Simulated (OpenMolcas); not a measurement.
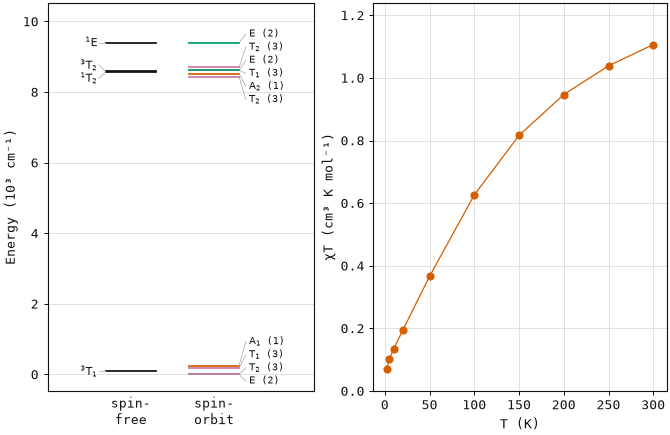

Levels of a 3d ion of charge +2 as a dopant in NaCl, a cluster with its 6 nearest Cl⁻ at 2.572 Å (octahedron) embedded in model potentials and point charges; the geometry was set, not optimised. Labels give the representation in O, Td, D4 or D3 as the site allows (double group for half-integer spin) where it could be assigned and, in brackets, the degeneracy; spin-free states, where drawn, share the zero of the spin-orbit levels. The calculation used state-averaged SS-CASPT2, IPEA shift 0.25, imaginary shift 0.1 hartree, the open shell active, basis ANO-RCC-VDZP on all atoms, DKH2 scalar Hamiltonian, spin-orbit coupling by RASSI with atomic mean-field integrals (OpenMolcas). Powder susceptibility by Van Vleck's formula.

Q: Which ion is the dopant?

A: Ti²⁺ (3d²). The ground level is E, doubly degenerate, 100 % from states of spin multiplicity 3. Its principal g values are all close to zero. The next level lies at 2.9 cm⁻¹ (T₂). The lowest spin-free state is ³T₁; of the same spin there follows at 8,500 cm⁻¹ (³T₂) above it. χT is 0.0695 cm³ K mol⁻¹ at 2 K and 1.11 at 300 K, an effective moment of 2.98 μB.

Limits of the model: the geometry is set by hand, with no relaxation and no charge compensation.

Time and hardware: the OpenMolcas run behind this (19 atoms in its input) took 1.7 min (wall time) on one thread of Arm Neoverse V1. The command was `OMP_NUM_THREADS=1 MOLCAS_MEM=2457 MOLCAS_PROJECT=a pymolcas a.inp > a.log`. The host was shared, so the time is rough.
